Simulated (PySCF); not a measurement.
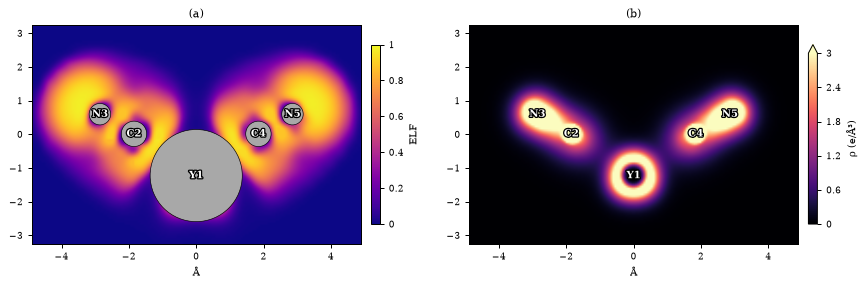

Figure 1: C$_{2}$N$_{2}$Y (charge +1). (a) electron localisation function; (b) electron density on the molecular plane. Grey discs cover the atomic cores in the ELF map.

Core potentials replace the inner electrons of Y.

All numbers below come from PySCF, RKS PBE0, Y def2-SVP with ECP28, C def2-SVP, N def2-SVP; non-relativistic Hamiltonian with scalar-relativistic core potentials where named; density fitting.

```xyz
5

Y     0.0000    0.0000   -0.7070
C     1.8472    0.0000    0.5313
N     2.8588    0.0000    1.1161
C    -1.8472    0.0000    0.5313
N    -2.8588    0.0000    1.1161
```

**Read the bonding off the picture.**

Atoms in the plane: Y, C and N. C–N (1.17 Å): the density is about 3.5 e/Å³ at the midpoint; the ELF peaks at about 0.85 between the atoms; a multiple bond. C–Y (2.22 Å): ρ is about 0.63 e/Å³ halfway; the ELF peaks at about 0.95 in the valence shell of C, 0.7 Å from its nucleus, and is about 0.35 at the midpoint. The ELF also peaks beside N3 and N5, away from the bonds: lone-pair regions.

Time and hardware: the PySCF run behind this (5 atoms in its input) took 6.9 s of wall time on 2 threads of Arm Neoverse V1. The host was shared with other jobs, which can slow a run.
